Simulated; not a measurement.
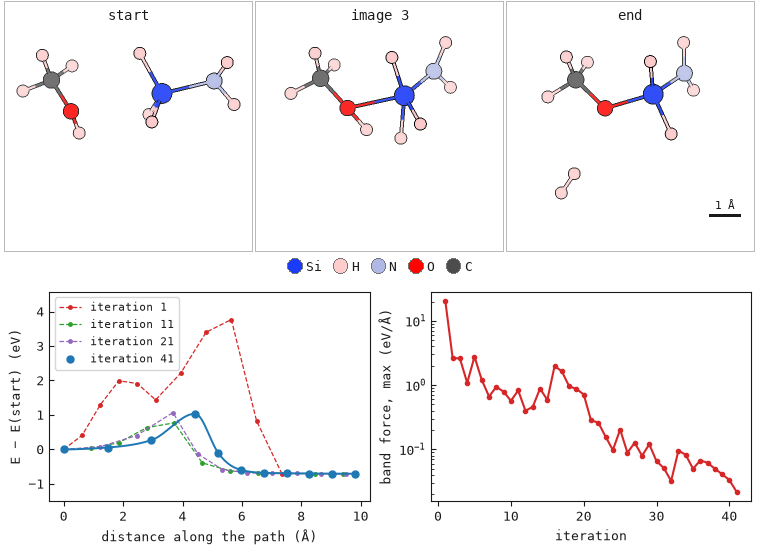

NEB run on CH$_{9}$NOSi, made up of SiNH5 and CH4O. Images are numbered from 0 (start) to 10 (end). The plot follows the band through its iterations. The picture is a ball-and-stick view, seen at a tilt.

The calculation used RKS PBE/def2-SVP. Settings: 9 movable images; climbing image; force threshold 0.03 eV/Å; iteration limit 60; starting path through a guess of the saddle point.

### How did the profile develop, and is the result final?

The result is final at these settings. The band converged in 41 iterations. The largest component of the band force went from 20 to 0.022 eV/Å. The climbing image converged on the top of the path. Its vibrational analysis gives one imaginary mode (976i cm⁻¹), as a transition state must have. The first iteration put the highest image at 3.77 eV. Forward barrier 1.04 eV, backward barrier 1.74 eV, with image 3 at the top; the reaction energy is −0.71 eV.

Limits of the set-up: the start holds two separate molecules, 2.4 Å apart at their closest, whose relative position is a soft coordinate and is computed without a dispersion correction.

Wall-clock times: PBE/def2-SVP vibrational analysis, 89 s; PBE/def2-SVP path search (13 atoms), 11 min. They ran on 2 threads of Arm Neoverse V1. Each time covers all that its run computed. The hosts were shared, so the times are rough. The program was a development build.
